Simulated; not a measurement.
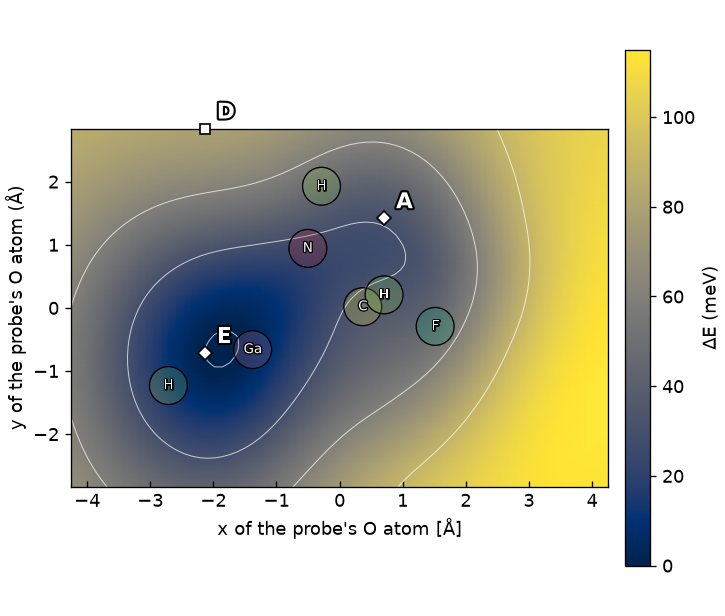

CH₃FGaN (SMILES F[CH]1[NH][GaH]1) with the probe H2O. The probe is moved over a plane parallel to the molecule's main plane, 3.81 Å above it. The first coordinate is: x of the probe's O atom; the second: y of the probe's O atom. Nothing is relaxed (molecule and probe rigid, the probe upright with O nearest the plane). The grid has 13 × 9 points. Energies: meV, counted from the lowest grid point. All numbers below come from RKS PBE0-D4/def2-SVPD.

Drawn: a smooth colour map with a few white contour lines, labelled circles for the molecule's atoms, projected on the plane, lettered points. Between grid points the surface is interpolated.

Rank the lettered points by energy, lowest first.

E (0 meV), A (32 meV), D (80 meV).

Timing: a run of the calculation behind this (10 atoms in its input) took 26 min of wall time on one thread of AMD EPYC 9R45 (Zen 5). The host was shared, so the time is rough. The program was a development build.
